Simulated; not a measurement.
Run report: Zn₃₁Se₃₁, geometry relaxation (part 1 of 2)

- system: Zn₃₁Se₃₁ (defect cell, 62 atoms in the cell)
- method: DFT, PBEsol, PAW, plane waves

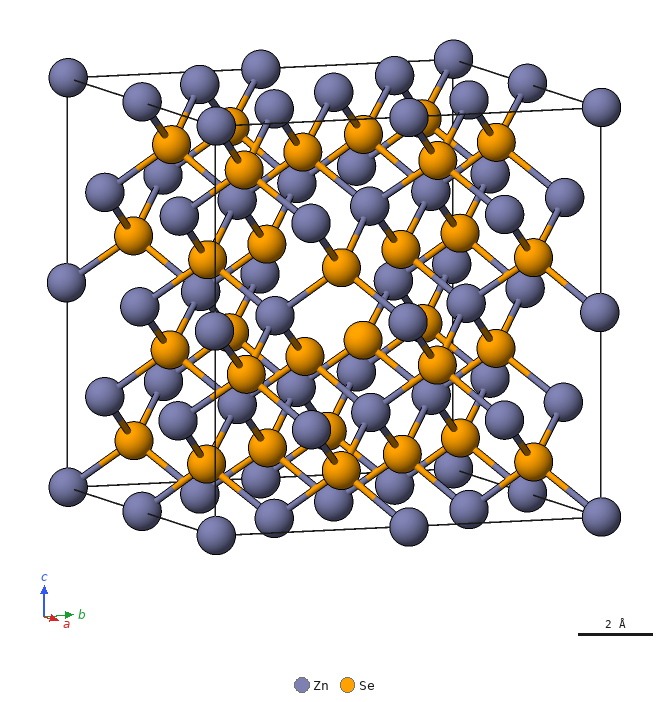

Figure 1. The starting structure (ball-and-stick view of the cell of the calculation, seen slightly off an axis). An atom can appear more than once, as a periodic image.

**Input**
```yaml
crystal:
  lattice:
    - [11.266746, 0.000000, 0.000000]
    - [0.000000, 11.266746, 0.000000]
    - [0.000000, 0.000000, 11.266746]
  atoms:
    - { symbol: Zn, position: [0.002053, 0.001615, 0.000667] }
    - { symbol: Zn, position: [0.002193, 0.996968, 0.500169] }
    - { symbol: Zn, position: [0.002436, 0.501501, 0.998800] }
    - { symbol: Zn, position: [0.999287, 0.500370, 0.498569] }
    - { symbol: Zn, position: [0.499187, 0.002432, 0.000271] }
    - { symbol: Zn, position: [0.499785, 0.996204, 0.500225] }
    - { symbol: Zn, position: [0.498349, 0.500093, 0.000989] }
    - { symbol: Zn, position: [0.249198, 0.248109, 0.002167] }
    - { symbol: Zn, position: [0.251699, 0.249397, 0.497026] }
    - { symbol: Zn, position: [0.248119, 0.754243, 0.000817] }
    - { symbol: Zn, position: [0.252679, 0.749341, 0.500382] }
    - { symbol: Zn, position: [0.751142, 0.248529, 0.001707] }
    - { symbol: Zn, position: [0.752313, 0.249966, 0.496849] }
    - { symbol: Zn, position: [0.749817, 0.754467, 0.000304] }
    - { symbol: Zn, position: [0.749353, 0.747272, 0.504108] }
    - { symbol: Zn, position: [0.249229, 0.001534, 0.250901] }
    - { symbol: Zn, position: [0.250460, 0.001338, 0.749952] }
    - { symbol: Zn, position: [0.250953, 0.497631, 0.251281] }
    - { symbol: Zn, position: [0.248914, 0.500287, 0.749057] }
    - { symbol: Zn, position: [0.751831, 0.998614, 0.251435] }
    - { symbol: Zn, position: [0.747094, 0.003828, 0.750549] }
    - { symbol: Zn, position: [0.749424, 0.499873, 0.248792] }
    - { symbol: Zn, position: [0.744902, 0.498794, 0.752126] }
    - { symbol: Zn, position: [0.000152, 0.249577, 0.247558] }
    - { symbol: Zn, position: [0.998717, 0.248795, 0.751404] }
    - { symbol: Zn, position: [0.001034, 0.749986, 0.248416] }
    - { symbol: Zn, position: [0.997929, 0.751646, 0.750233] }
    - { symbol: Zn, position: [0.499544, 0.249117, 0.250124] }
    - { symbol: Zn, position: [0.498635, 0.249289, 0.748977] }
    - { symbol: Zn, position: [0.501355, 0.751900, 0.250229] }
    - { symbol: Zn, position: [0.500207, 0.751373, 0.748048] }
    - { symbol: Se, position: [0.124079, 0.125538, 0.123174] }
    - { symbol: Se, position: [0.126233, 0.123538, 0.623541] }
    - { symbol: Se, position: [0.124077, 0.627103, 0.123405] }
    - { symbol: Se, position: [0.621158, 0.122865, 0.124664] }
    - { symbol: Se, position: [0.623487, 0.124768, 0.623907] }
    - { symbol: Se, position: [0.629652, 0.627557, 0.126864] }
    - { symbol: Se, position: [0.626470, 0.625207, 0.626782] }
    - { symbol: Se, position: [0.377343, 0.374587, 0.124153] }
    - { symbol: Se, position: [0.376453, 0.373264, 0.621547] }
    - { symbol: Se, position: [0.373232, 0.876978, 0.125031] }
    - { symbol: Se, position: [0.375840, 0.875001, 0.625471] }
    - { symbol: Se, position: [0.876397, 0.374480, 0.127575] }
    - { symbol: Se, position: [0.876549, 0.374727, 0.622891] }
    - { symbol: Se, position: [0.875484, 0.874062, 0.125640] }
    - { symbol: Se, position: [0.875024, 0.873841, 0.624731] }
    - { symbol: Se, position: [0.375921, 0.122479, 0.374638] }
    - { symbol: Se, position: [0.377140, 0.125698, 0.875865] }
    - { symbol: Se, position: [0.373980, 0.624056, 0.375254] }
    - { symbol: Se, position: [0.374032, 0.624998, 0.877709] }
    - { symbol: Se, position: [0.874915, 0.128373, 0.373604] }
    - { symbol: Se, position: [0.875374, 0.122835, 0.872751] }
    - { symbol: Se, position: [0.873613, 0.624729, 0.373469] }
    - { symbol: Se, position: [0.877705, 0.624332, 0.873710] }
    - { symbol: Se, position: [0.123718, 0.373755, 0.375510] }
    - { symbol: Se, position: [0.124253, 0.375199, 0.878789] }
    - { symbol: Se, position: [0.126614, 0.874413, 0.375589] }
    - { symbol: Se, position: [0.125031, 0.872762, 0.875607] }
    - { symbol: Se, position: [0.628092, 0.375411, 0.376893] }
    - { symbol: Se, position: [0.622923, 0.371859, 0.875436] }
    - { symbol: Se, position: [0.621669, 0.873800, 0.373205] }
    - { symbol: Se, position: [0.623773, 0.873735, 0.876607] }
  symmetry: { detect: false }
kpoints:
  mp_grid: { grid: [1, 1, 1], shift: [0.25, 0.25, 0.25] }
hamiltonian:
  xc: pbesol
scf:
  occupations: { method: fermi_dirac, width: 0.01 }
relax:
  f_tol: 0.03
  max_steps: 80
  escape_saddle: false
  adjacent_minimum: "off"
output:
  forces: true
  eigenvalues: true
  populations: true
```

Run on 1 × NVIDIA H100 80GB HBM3, 4 threads of AMD EPYC, 65 GiB of memory available, shared host.

Command:
```bash
dft run in.yaml --threads 4 --pin off --max-ram 61750MiB --runs-dir r --events-out ev --progress --plain --backend cuda --devices 0, --max-vram 37GiB
```

**Output**
```
Pseudopotentials: kind: paw
Functional definition: PBEsol
  exchange = pbesol_x
  correlation = pbesol_c
Crystal: 62 atoms, lattice volume = 1430.196 Å³
Basis set: ecut = 420 eV, 28017 PW (Γ), exchange–correlation on 160×160×160 points (8 copies of the dense FFT grid, shifted against one another)
Bands: 521, of which v1, the nominal top of the filled ones, is band 434 counted from 1 (433 counted from 0)
Symmetry: 1 space group operations
k-points: 1
Non-local potential: Zn, projectors of the file, l = 0: 2, l = 1: 2, l = 2: 3, l = 3: 1
Non-local potential: Se, projectors of the file, l = 0: 2, l = 1: 2, l = 2: 3, l = 3: 1
PAW form: soft (Blöchl's): semilocal exchange-correlation on the pseudo side does not see the compensation charge
PAW frozen core: Zn, regenerated for the run's functional, and the local potential with it (the file was generated under x = pbe(κ = 0.804, μ = 0.2195149727645171), c = pbe(β = 0.06672455060314922))
PAW frozen core: Se, regenerated for the run's functional, and the local potential with it (the file was generated under x = pbe(κ = 0.804, μ = 0.2195149727645171), c = pbe(β = 0.06672455060314922))
PAW one-centre angular grid: Zn, 590 points (default); XC on 64 Gauss nodes
PAW one-centre angular grid: Se, 590 points (default); XC on 64 Gauss nodes
Initial density: superposition of atomic densities (neutral atoms: chi_scale 0, normalization atom), corrected by the library's trained network
Initial wavefunctions: pseudopotential atomic-orbital guess
Functional: x = pbesol(κ = 0.804, μ = 0.12345679012345678), c = pbesol(β = 0.046)
SCF iter   1: F=—  HF=-269894.847256 eV  |F-HF|=—  |Δ(HF+E_count)|=         —  Δρ=4.29e-3  dr2=6.20e-1  ethr=1.77e-3  ⟨swp⟩=6.0  Hψ=2029  notcnv=0  defer=9
preconditioner: auto → Resta (q_TF=auto, 2.510 Å⁻¹)  ε∞=5.6  [insulator: Δε(μ)=0.351 eV  Ē_g=10.811 eV  σ=0.010 eV  W_gap=1.00  n_scr=388 (ndim 8)  ℏωp=23.2 eV  f_vac=0.120  D(μ)=0.00/eV (n_scr^D=0)  ε∞_Penn≈5.6]
SCF iter   2: F=—  HF=-269894.724738 eV  |F-HF|=—  |Δ(HF+E_count)|=   1.23e-1  Δρ=1.94e-3  dr2=2.01e-1  ethr=7.14e-5  ⟨swp⟩=2.0  Hψ=854  notcnv=0  defer=81
SCF iter   3: F=—  HF=-269894.700346 eV  |F-HF|=—  |Δ(HF+E_count)|=   2.44e-2  Δρ=1.92e-3  dr2=5.59e-2  ethr=2.32e-5  ⟨swp⟩=3.0  Hψ=697  notcnv=0  defer=81
SCF iter   4: F=—  HF=-269894.684738 eV  |F-HF|=—  |Δ(HF+E_count)|=   1.56e-2  Δρ=5.67e-4  dr2=9.70e-3  ethr=6.44e-6  ⟨swp⟩=2.0  Hψ=695  notcnv=0  defer=81
SCF iter   5: F=—  HF=-269894.684649 eV  |F-HF|=—  |Δ(HF+E_count)|=   8.91e-5  Δρ=2.81e-4  dr2=4.19e-3  ethr=1.12e-6  ⟨swp⟩=2.0  Hψ=816  notcnv=0  defer=81
SCF iter   6: F=—  HF=-269894.684696 eV  |F-HF|=—  |Δ(HF+E_count)|=   4.67e-5  Δρ=1.30e-4  dr2=3.87e-4  ethr=4.83e-7  ⟨swp⟩=2.0  Hψ=693  notcnv=0  defer=81
SCF iter   7: F=—  HF=-269894.684901 eV  |F-HF|=—  |Δ(HF+E_count)|=   2.05e-4  Δρ=5.72e-5  dr2=9.58e-5  ethr=4.46e-8  ⟨swp⟩=2.0  Hψ=789  notcnv=0  defer=81
SCF iter   8: F=-269894.684901 eV  HF=-269894.684901 eV  |F-HF|=1.25e-7  |Δ(HF+E_count)|=   6.59e-8  Δρ=2.54e-5  dr2=9.46e-6  ethr=2.59e-9  ⟨swp⟩=10.0  Hψ=2913  notcnv=0
SCF 1 converged in 8 iterations: F = -269894.684901 eV  dr2 = 9.46e-6
  greatest PAW one-centre occupation: 1.000 electrons in one spin orbital (limit 2), on the Se atom at site 45 (counted from 0), in its partial waves of l = 2
relax step   1: F+E_penalty+E_count = -269894.68490078 eV  Δ(F+E_penalty+E_count) = +0.000e0 eV  max|allowed force component| = 1.155e0 eV/Å  Δτ_max = 0.0000 Å  (8 SCF iters, dr2 threshold 2.25e-5 eV, accepted)
Initial density: handed on by an earlier stage of this run
Initial wavefunctions: those handed on with the density
iter 1 solved again at ethr=7.80e-5 eV; its pass at ethr=3.10e-3 eV (dr2=6.77e-1 eV) is discarded
SCF iter   1: F=—  HF=-269896.230099 eV  |F-HF|=—  |Δ(HF+E_count)|=         —  Δρ=7.13e-3  dr2=7.01e-1  ethr=7.80e-5  ⟨swp⟩=1.0  Hψ=1670  notcnv=0  defer=81
preconditioner: auto → Resta (q_TF=auto, 2.510 Å⁻¹)  ε∞=5.6  [insulator: Δε(μ)=0.954 eV  Ē_g=10.871 eV  σ=0.010 eV  W_gap=1.00  n_scr=388 (ndim 8)  ℏωp=23.2 eV  f_vac=0.115  D(μ)=0.00/eV (n_scr^D=0)  ε∞_Penn≈5.6]
SCF iter   2: F=—  HF=-269896.037282 eV  |F-HF|=—  |Δ(HF+E_count)|=   1.93e-1  Δρ=3.17e-3  dr2=1.22e-1  ethr=7.80e-5  ⟨swp⟩=3.0  Hψ=695  notcnv=0  defer=81
SCF iter   3: F=—  HF=-269896.006757 eV  |F-HF|=—  |Δ(HF+E_count)|=   3.05e-2  Δρ=1.07e-3  dr2=1.12e-2  ethr=1.41e-5  ⟨swp⟩=3.0  Hψ=747  notcnv=0  defer=81
SCF iter   4: F=—  HF=-269896.000969 eV  |F-HF|=—  |Δ(HF+E_count)|=   5.79e-3  Δρ=3.94e-4  dr2=2.81e-3  ethr=1.29e-6  ⟨swp⟩=2.0  Hψ=854  notcnv=0  defer=81
SCF iter   5: F=—  HF=-269896.001491 eV  |F-HF|=—  |Δ(HF+E_count)|=   5.22e-4  Δρ=1.03e-4  dr2=3.28e-4  ethr=3.23e-7  ⟨swp⟩=2.0  Hψ=698  notcnv=0  defer=81
SCF iter   6: F=-269896.001486 eV  HF=-269896.001525 eV  |F-HF|=3.89e-5  |Δ(HF+E_count)|=   3.38e-5  Δρ=4.93e-5  dr2=6.83e-5  ethr=9.61e-9  ⟨swp⟩=9.0  Hψ=2669  notcnv=0
SCF 2 converged in 6 iterations: F = -269896.001486 eV  dr2 = 6.83e-5
  greatest PAW one-centre occupation: 1.000 electrons in one spin orbital (limit 2), on the Se atom at site 39 (counted from 0), in its partial waves of l = 2
relax step   2: F+E_penalty+E_count = -269896.00148593 eV  Δ(F+E_penalty+E_count) = -1.317e0 eV  max|allowed force component| = 7.720e-1 eV/Å  Δτ_max = 0.1947 Å  (6 SCF iters, dr2 threshold 8.34e-5 eV, accepted)
SCF iter   1: F=—  HF=-269896.949514 eV  |F-HF|=—  |Δ(HF+E_count)|=         —  Δρ=6.82e-3  dr2=5.24e-1  ethr=7.70e-4  ⟨swp⟩=5.0  Hψ=1102  notcnv=0  defer=63
preconditioner: auto → Resta (q_TF=auto, 2.510 Å⁻¹)  ε∞=5.5  [insulator: Δε(μ)=1.680 eV  Ē_g=10.886 eV  σ=0.010 eV  W_gap=1.00  n_scr=388 (ndim 8)  ℏωp=23.2 eV  f_vac=0.116  D(μ)=0.00/eV (n_scr^D=0)  ε∞_Penn≈5.5]
relax step   3: F+E_penalty+E_count = -269896.76210053 eV  Δ(F+E_penalty+E_count) = -7.606e-1 eV  max|allowed force component| = 3.550e-1 eV/Å  Δτ_max = 0.1949 Å  (7 SCF iters, dr2 threshold 3.72e-5 eV, accepted)
preconditioner: auto → Resta (q_TF=auto, 2.510 Å⁻¹)  ε∞=5.5  [insulator: Δε(μ)=2.167 eV  Ē_g=10.898 eV  σ=0.010 eV  W_gap=1.00  n_scr=388 (ndim 8)  ℏωp=23.2 eV  f_vac=0.116  D(μ)=0.00/eV (n_scr^D=0)  ε∞_Penn≈5.5]
relax step   4: F+E_penalty+E_count = -269897.10223184 eV  Δ(F+E_penalty+E_count) = -3.401e-1 eV  max|allowed force component| = 1.368e-1 eV/Å  Δτ_max = 0.2000 Å  (8 SCF iters, dr2 threshold 2.66e-5 eV, accepted)
preconditioner: auto → Resta (q_TF=auto, 2.510 Å⁻¹)  ε∞=5.5  [insulator: Δε(μ)=2.209 eV  Ē_g=10.882 eV  σ=0.010 eV  W_gap=1.00  n_scr=388 (ndim 8)  ℏωp=23.2 eV  f_vac=0.117  D(μ)=0.00/eV (n_scr^D=0)  ε∞_Penn≈5.5]
SCF iter   7: F=—  HF=-269897.149427 eV  |F-HF|=—  |Δ(HF+E_count)|=   3.80e-5  Δρ=1.41e-5  dr2=8.39e-6  ethr=4.50e-9  ⟨swp⟩=2.0  Hψ=837  notcnv=0  defer=83
SCF iter   8: F=—  HF=-269897.149447 eV  |F-HF|=—  |Δ(HF+E_count)|=   1.99e-5  Δρ=1.62e-5  dr2=3.13e-6  ethr=3.20e-10  ⟨swp⟩=10.0  Hψ=2386  notcnv=0
SCF iter   9: F=-269897.149450 eV  HF=-269897.149448 eV  |F-HF|=2.00e-6  |Δ(HF+E_count)|=   1.59e-6  Δρ=5.19e-6  dr2=6.47e-7  ethr=3.20e-10  ⟨swp⟩=6.0  Hψ=1970  notcnv=0
SCF 5 converged in 9 iterations: F = -269897.149450 eV  dr2 = 6.47e-7
  greatest PAW one-centre occupation: 1.000 electrons in one spin orbital (limit 2), on the Se atom at site 48 (counted from 0), in its partial waves of l = 2
relax step   5: F+E_penalty+E_count = -269897.14945043 eV  Δ(F+E_penalty+E_count) = -4.722e-2 eV  max|allowed force component| = 8.148e-2 eV/Å  Δτ_max = 0.0935 Å  (9 SCF iters, dr2 threshold 2.78e-6 eV, accepted)
SCF iter   1: F=—  HF=-269897.154504 eV  |F-HF|=—  |Δ(HF+E_count)|=         —  Δρ=1.12e-3  dr2=1.11e-2  ethr=1.84e-5  ⟨swp⟩=3.0  Hψ=903  notcnv=0  defer=83
preconditioner: auto → Resta (q_TF=auto, 2.510 Å⁻¹)  ε∞=5.5  [insulator: Δε(μ)=2.229 eV  Ē_g=10.883 eV  σ=0.010 eV  W_gap=1.00  n_scr=388 (ndim 8)  ℏωp=23.2 eV  f_vac=0.117  D(μ)=0.00/eV (n_scr^D=0)  ε∞_Penn≈5.5]
SCF iter   2: F=—  HF=-269897.151099 eV  |F-HF|=—  |Δ(HF+E_count)|=   3.41e-3  Δρ=5.36e-4  dr2=2.36e-3  ethr=1.28e-6  ⟨swp⟩=2.0  Hψ=893  notcnv=0  defer=83
SCF iter   3: F=—  HF=-269897.151668 eV  |F-HF|=—  |Δ(HF+E_count)|=   5.70e-4  Δρ=8.17e-5  dr2=7.75e-5  ethr=2.72e-7  ⟨swp⟩=2.0  Hψ=873  notcnv=0  defer=83
SCF iter   4: F=—  HF=-269897.152001 eV  |F-HF|=—  |Δ(HF+E_count)|=   3.33e-4  Δρ=6.84e-5  dr2=4.39e-5  ethr=8.93e-9  ⟨swp⟩=2.0  Hψ=727  notcnv=0  defer=83
SCF iter   5: F=—  HF=-269897.151982 eV  |F-HF|=—  |Δ(HF+E_count)|=   1.96e-5  Δρ=1.24e-5  dr2=3.02e-6  ethr=5.06e-9  ⟨swp⟩=2.0  Hψ=688  notcnv=0  defer=83
SCF iter   6: F=-269897.151982 eV  HF=-269897.151982 eV  |F-HF|=3.32e-7  |Δ(HF+E_count)|=   4.55e-7  Δρ=4.76e-6  dr2=7.85e-7  ethr=1.14e-10  ⟨swp⟩=11.0  Hψ=2463  notcnv=0
SCF 6 converged in 6 iterations: F = -269897.151982 eV  dr2 = 7.85e-7
relax step   6: F+E_penalty+E_count = -269897.15198244 eV  Δ(F+E_penalty+E_count) = -2.532e-3 eV  max|allowed force component| = 2.696e-2 eV/Å  Δτ_max = 0.0384 Å  (6 SCF iters, dr2 threshold 9.86e-7 eV, accepted)
iter 1 solved again at ethr=9.04e-11 eV; its pass at ethr=3.10e-3 eV (dr2=7.85e-7 eV) is discarded
SCF iter   1: F=—  HF=-269897.152092 eV  |F-HF|=—  |Δ(HF+E_count)|=         —  Δρ=4.77e-6  dr2=7.85e-7  ethr=9.04e-11  ⟨swp⟩=1.0  Hψ=1208  notcnv=0
preconditioner: auto → Resta (q_TF=auto, 2.510 Å⁻¹)  ε∞=5.5  [insulator: Δε(μ)=2.224 eV  Ē_g=10.879 eV  σ=0.010 eV  W_gap=1.00  n_scr=388 (ndim 8)  ℏωp=23.2 eV  f_vac=0.117  D(μ)=0.00/eV (n_scr^D=0)  ε∞_Penn≈5.5]
SCF iter   2: F=—  HF=-269897.151982 eV  |F-HF|=—  |Δ(HF+E_count)|=   1.10e-4  Δρ=3.36e-6  dr2=4.03e-7  ethr=9.04e-11  ⟨swp⟩=2.0  Hψ=727  notcnv=0
SCF iter   3: F=—  HF=-269897.151983 eV  |F-HF|=—  |Δ(HF+E_count)|=   3.00e-7  Δρ=2.35e-6  dr2=1.46e-7  ethr=4.65e-11  ⟨swp⟩=2.0  Hψ=727  notcnv=0
SCF iter   4: F=-269897.151983 eV  HF=-269897.151983 eV  |F-HF|=9.49e-9  |Δ(HF+E_count)|=   1.36e-7  Δρ=1.40e-6  dr2=2.95e-8  ethr=1.15e-11  ⟨swp⟩=5.0  Hψ=1938  notcnv=0
SCF 7 converged in 4 iterations: F = -269897.151983 eV  dr2 = 2.95e-8
relax step   7: F+E_penalty+E_count = -269897.15198277 eV  Δ(F+E_penalty+E_count) = -3.270e-7 eV  max|allowed force component| = 2.707e-2 eV/Å  Δτ_max = 0.0000 Å  (4 SCF iters, accepted)
```

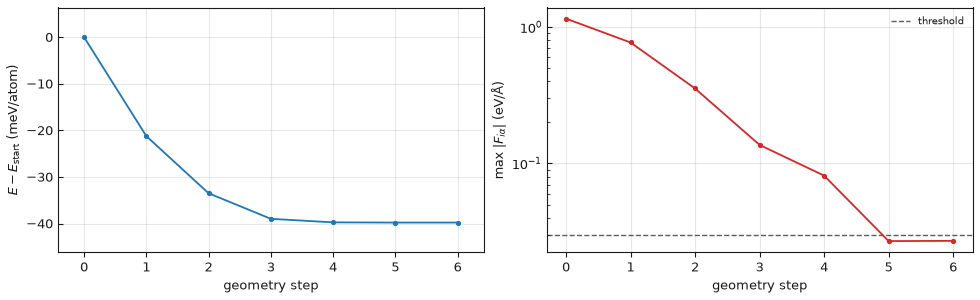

Figure 2. Progress of the relaxation, step by step (the first geometry is step 0 here and step 1 in the log).

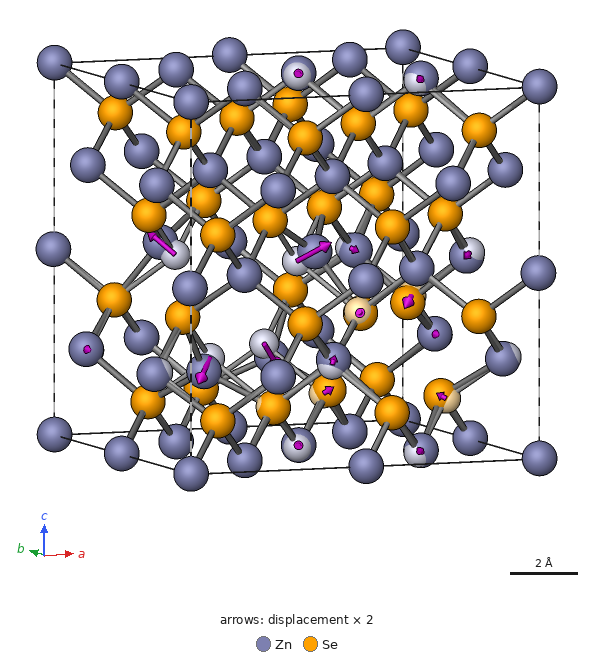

Figure 3. Start (faint) and end (solid) with the displacements as pink arrows, magnified 2 times (ball-and-stick view of the cell of the calculation (origin shifted), seen slightly off an axis). The atom that moves furthest is Zn19 (0.67 Å). Largest moves by element: Zn 0.67 Å, Se 0.30 Å. The cell stays as it was. Among the contacts that change: Zn19–Se40 2.485 → 2.323 Å, Zn28–Se59 2.482 → 2.385 Å, Zn11–Se49 2.418 → 2.323 Å, Zn19–Se56 2.469 → 2.379 Å. Among the angles that change: Zn11–Se49–Zn30 108.7° → 90.4°, Zn19–Se40–Zn29 108.5° → 90.4°, Zn8–Se56–Zn19 110.1° → 92.8°. The energy falls by 39.8 meV per atom in 6 geometry steps. Largest force component: 1.2 eV/Å at the start, 0.027 eV/Å at the end. (Atoms are counted from 1 in the order of the input.)

The PBEsol relaxation behind this (62 atoms in its input) needed 17 s of wall time on one NVIDIA H100 GPU, with 4 threads of AMD EPYC 7R13. The machine was shared with other jobs. The program was a development build.
